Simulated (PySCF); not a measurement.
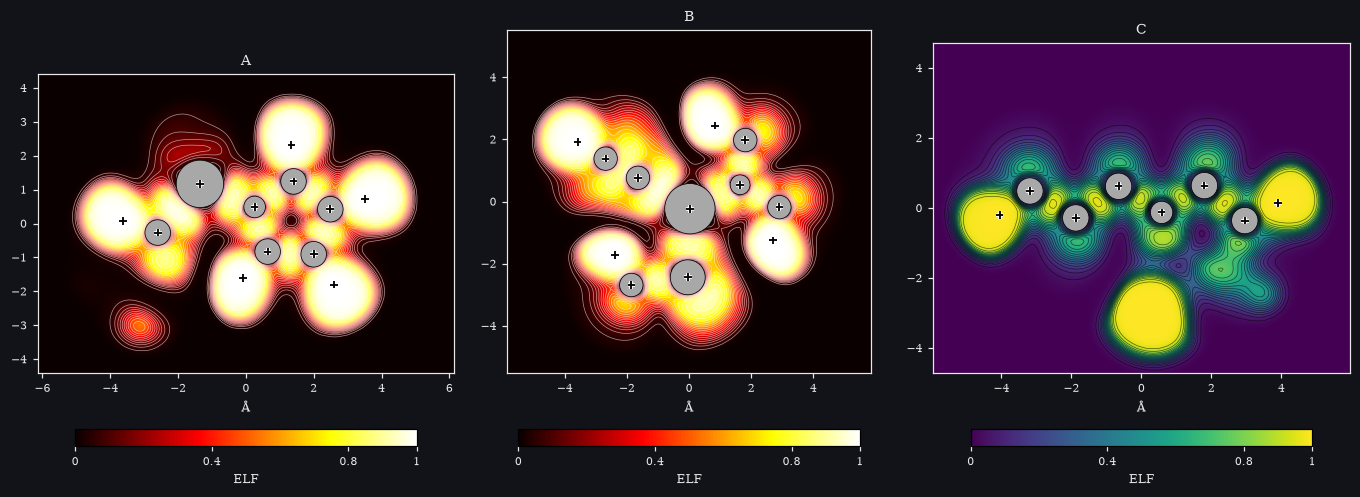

The electron localisation function of 3 systems, each on a plane through atoms (crosses mark nuclei in the plane; grey discs cover the cores).

Theory: PBE0/pcSseg-1, SCF density, gas phase, non-relativistic in PySCF 2.14.0.

System 1: C₅H₁₄N₂Si (SMILES CCCN1CCN[SiH2]1), the plane of atoms C2, C3 and N4. Geometry: PBE0-D3(BJ)/def2-SVP.

```yaml
atoms:
  - { symbol: C, position_ang: [3.3270, 0.0575, 0.3972] }
  - { symbol: C, position_ang: [1.8477, 0.2936, 0.6493] }
  - { symbol: C, position_ang: [0.9500, -0.4474, -0.3286] }
  - { symbol: N, position_ang: [-0.4465, -0.2226, -0.0663] }
  - { symbol: C, position_ang: [-1.3869, -0.9959, -0.8537] }
  - { symbol: C, position_ang: [-2.7863, -0.6468, -0.3533] }
  - { symbol: N, position_ang: [-2.7674, 0.7798, -0.0770] }
  - { symbol: Si, position_ang: [-1.1814, 1.2850, 0.4151] }
  - { symbol: H, position_ang: [3.5803, -1.0111, 0.4830] }
  - { symbol: H, position_ang: [3.9510, 0.6049, 1.1190] }
  - { symbol: H, position_ang: [3.6198, 0.3856, -0.6130] }
  - { symbol: H, position_ang: [1.6353, 1.3773, 0.5866] }
  - { symbol: H, position_ang: [1.5780, -0.0132, 1.6737] }
  - { symbol: H, position_ang: [1.2259, -0.1586, -1.3682] }
  - { symbol: H, position_ang: [1.1621, -1.5323, -0.2552] }
  - { symbol: H, position_ang: [-1.1937, -2.0785, -0.7425] }
  - { symbol: H, position_ang: [-1.3048, -0.7634, -1.9383] }
  - { symbol: H, position_ang: [-3.0142, -1.2545, 0.5466] }
  - { symbol: H, position_ang: [-3.5383, -0.9027, -1.1195] }
  - { symbol: H, position_ang: [-3.6285, 1.1709, 0.2823] }
  - { symbol: H, position_ang: [-0.7033, 2.5055, -0.3190] }
  - { symbol: H, position_ang: [-1.0050, 1.5912, 1.8737] }
```

System 2: C₆H₁₁NO₂Si, the plane of atoms C8, C9 and H20. Geometry: GFN2-xTB.

```xyz
21

C     3.0445    1.1707   -0.2273
O     1.9768    0.4635    0.3442
C     1.6146   -0.6968   -0.3839
Si    0.1183   -1.4221    0.5454
O     0.4250   -1.5208    2.1310
N    -1.2612   -0.3903    0.2322
C    -1.3656    0.6796   -0.6197
C    -2.6341    1.1684   -0.5853
C    -3.3613    0.3629    0.3245
C    -2.4972   -0.5732    0.7996
H     2.7866    1.5392   -1.2285
H     3.2525    2.0152    0.4273
H     3.9389    0.5394   -0.3069
H     2.4535   -1.4051   -0.4007
H     1.3976   -0.4421   -1.4277
H    -0.1958   -2.7940    0.1678
H     0.8720   -0.8088    2.5868
H    -0.5143    1.0199   -1.1735
H    -3.0140    2.0053   -1.1383
H    -4.3960    0.4737    0.5849
H    -2.6499   -1.3677    1.5023
```

System 3: C₅H₁₀AlNS (SMILES C#[C][Al]([S]C)[N](C)C), the plane of atoms S4, C5 and H12. Geometry: GFN2-xTB.

```
atom    x (Å)    y (Å)    z (Å)
   C   0.0767   3.3098  -0.3062
   C   0.1480   2.1018  -0.3237
  Al   0.2649   0.1593  -0.3633
   S   2.2559  -0.7925  -0.2960
   C   3.3035   0.7032  -0.1341
   N  -1.1592  -0.9232  -0.4569
   C  -1.0957  -2.3744  -0.5314
   C  -2.5157  -0.4138  -0.4673
   H   0.0062   4.3626  -0.2918
   H   3.9821   0.7303  -0.9810
   H   3.8689   0.6154   0.7885
   H   2.6905   1.6039  -0.1163
   H  -1.6082  -2.8353   0.3210
   H  -1.5630  -2.7413  -1.4528
   H  -0.0470  -2.6818  -0.5207
   H  -3.0907  -0.7922   0.3861
   H  -3.0433  -0.7002  -1.3847
   H  -2.4827   0.6748  -0.4105
```

### Which map belongs to which system?

Panel A is system 2, C₆H₁₁NO₂Si: the plane holds C, Si, N and H. C–C (1.36 Å): the ELF peaks at about 0.95 between the atoms; localised, covalent bonding. Panel B is system 3, C₅H₁₀AlNS: the plane holds C, Al, S, N and H. C–C (1.21 Å): the ELF peaks at about 0.90 between the atoms (a multiple bond). Panel C is system 1, C₅H₁₄N₂Si: the plane holds C, N and H. C–N (1.44 Å): the ELF peaks at about 0.90 between the atoms; localised, covalent bonding.

Timing: 3 timed runs behind this (PBE0/pcSseg-1 NMR shielding; inputs of 18 to 22 atoms) needed 27 to 47 s of wall time each, on one thread of AMD EPYC 9R45 or Intel Xeon 6975P-C. The hosts were shared with other jobs.
